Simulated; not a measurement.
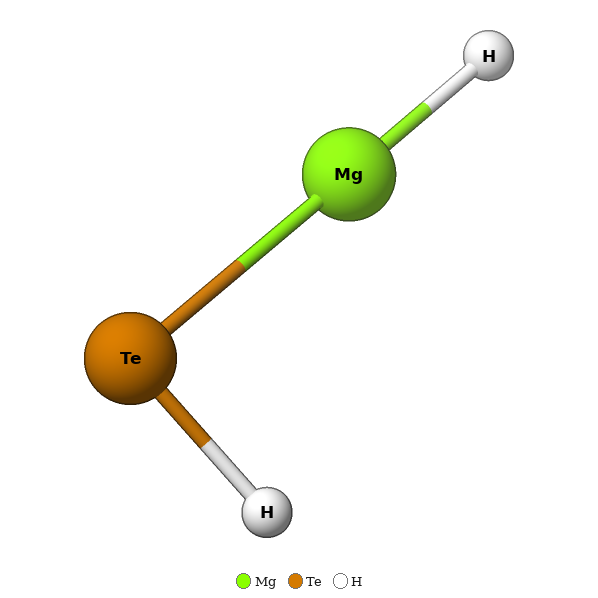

The geometry was computed by an optimisation with PBE-D4/def2-SVP. No frequency run is at hand to confirm it as a minimum. Method: RKS PBE-D4/def2-SVP, core potentials on Te.

Give the dipole moment at this level.

0.60 D.

The run behind this (4 atoms in its input) took 6.5 s (wall time) on 2 threads of Arm Neoverse V1. The host was shared with other jobs. The program was a development build.
